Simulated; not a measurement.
BGaH$_{7}$NO

The calculation's input:

```
crystal:
  periodic: [false, false, false]
  atoms:
    - {symbol: B, position_ang: [0.288390, 1.311794, -0.735868]}
    - {symbol: Ga, position_ang: [1.133020, -0.660115, 0.802282]}
    - {symbol: "N", position_ang: [0.933983, -0.099249, -1.143406]}
    - {symbol: O, position_ang: [0.389407, 1.202080, 0.828732]}
    - {symbol: H, position_ang: [-0.485304, 1.285112, 1.234809]}
    - {symbol: H, position_ang: [-0.875158, 1.357250, -1.060155]}
    - {symbol: H, position_ang: [0.981005, 2.219089, -1.119837]}
    - {symbol: H, position_ang: [0.310800, -0.689623, -1.690137]}
    - {symbol: H, position_ang: [1.808529, -0.012808, -1.656473]}
    - {symbol: H, position_ang: [-0.000075, -1.664571, 1.238147]}
    - {symbol: H, position_ang: [2.630784, -0.653382, 1.270372]}
basis:
  gaussian: {orbitals: def2-TZVPD}
total_charge: 0
hamiltonian: {xc: pbe0}
output: {forces: true, orbitals: {seedname: orbitals}}
```

Run with:

```sh
dft run input.yaml --threads 2 --pin off --max-ram 4350MiB --events-out events.jsonl --progress --plain --runs-dir runs
```

Geometry: B3LYP/6-31G*.

Level of theory: isolated molecule in a Gaussian basis; Kohn-Sham density functional theory, functional PBE0.

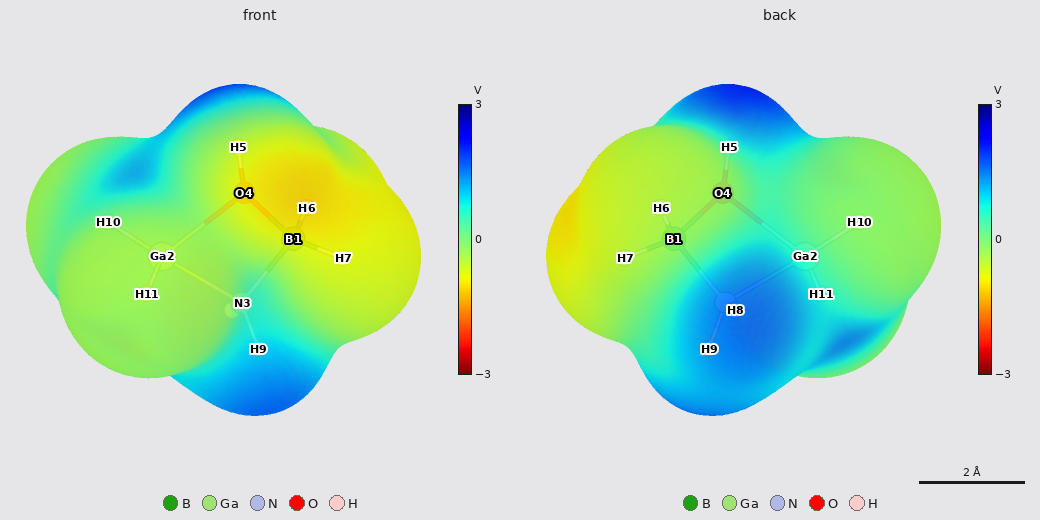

Figure 1. The electrostatic potential painted on the density surface at 0.001 e/bohr³, seen from the front and from behind; the colour scale runs from red (negative) to blue (positive).

Where is the surface potential most negative and most positive?

The most negative region (about −1.1 V) lies over O4, the most positive (about +2.0 V) over H5. O4 is a likely acceptor of a hydrogen bond.

How polar is the molecule by this calculation?

Its dipole moment is 1.93 D.

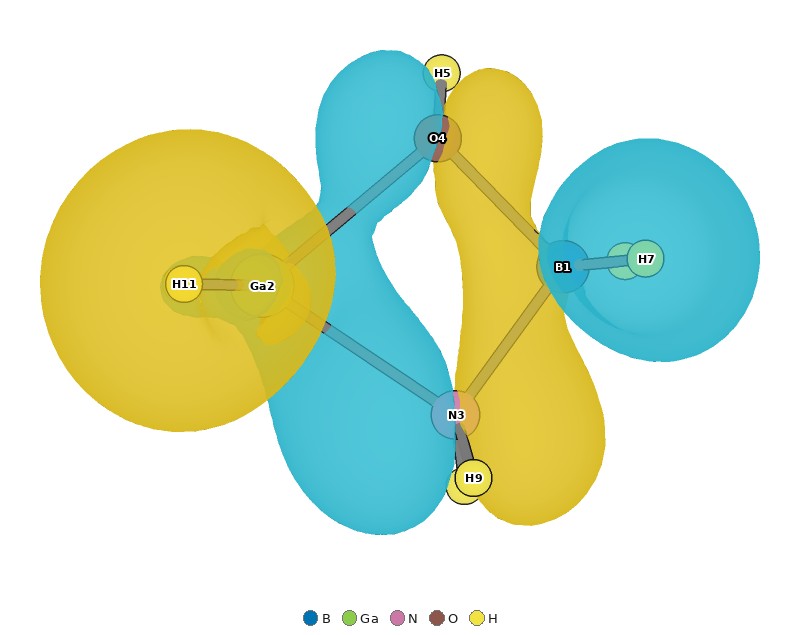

Figure 2. The HOMO−1 at ±0.08 Å⁻³ᐟ² (yellow and cyan are the two phases), seen at a tilt.

Where does this orbital lie, and at what energy?

By Hirshfeld shares it lies mainly on H11 (about 25 %), N3 (about 20 %), Ga2 (about 20 %), B1 (about 10 %), H7 (about 10 %) and O4 (about 5 %). Its energy is −8.49 eV.

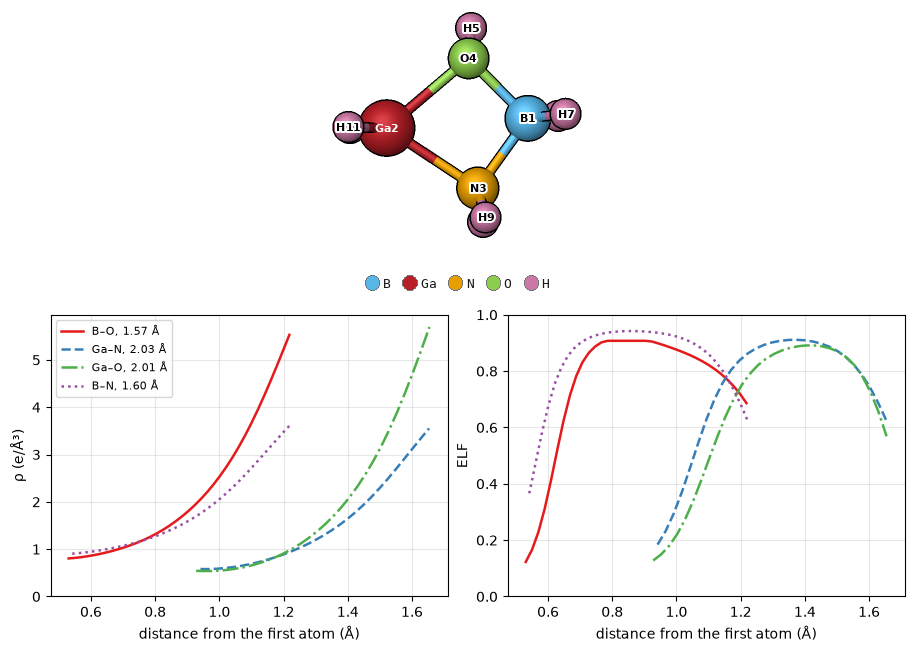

Figure 3. Electron density and ELF along straight lines between neighbouring atoms. The curves leave out the atomic cores. The structure is drawn too.

What can be read from the curves?

B–O (1.57 Å): ρ at the midpoint is about 1.3 e/Å³; the ELF peaks at about 0.90 between the atoms (a shared but strongly polarised pair).
Ga–N (2.03 Å): ρ is about 0.6 e/Å³ halfway; the ELF peaks at about 0.90 in the valence shell of N, 0.7 Å from its nucleus, and is about 0.35 at the midpoint.
Ga–O (2.01 Å): ρ at the midpoint is about 0.55 e/Å³; the ELF peaks at about 0.90 in the valence shell of O, 0.6 Å from its nucleus, and is about 0.20 at the midpoint.
B–N (1.60 Å): ρ is about 1.3 e/Å³ halfway; the ELF peaks at about 0.95 between the atoms (a polar covalent bond).

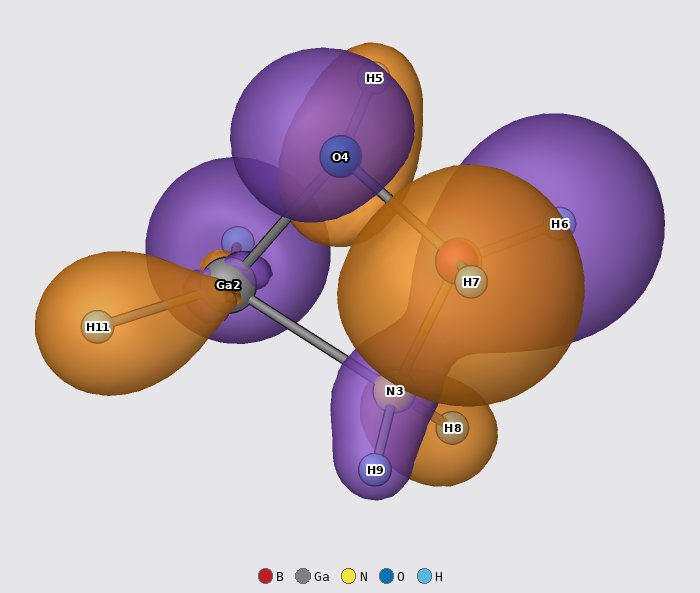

Figure 4. The HOMO at ±0.08 Å⁻³ᐟ² (orange and purple are the two phases), seen at a tilt.

What is the character of this orbital?

It lies mainly on B1 (about 25 %), H7 (about 20 %), O4 (about 20 %) and H6 (about 15 %). Its energy is −7.91 eV.

Timing: the run behind this (11 atoms in its input) took 8.1 s on 2 threads of Intel Xeon at 2.7 GHz. The host was shared with other jobs. The program was a development build.
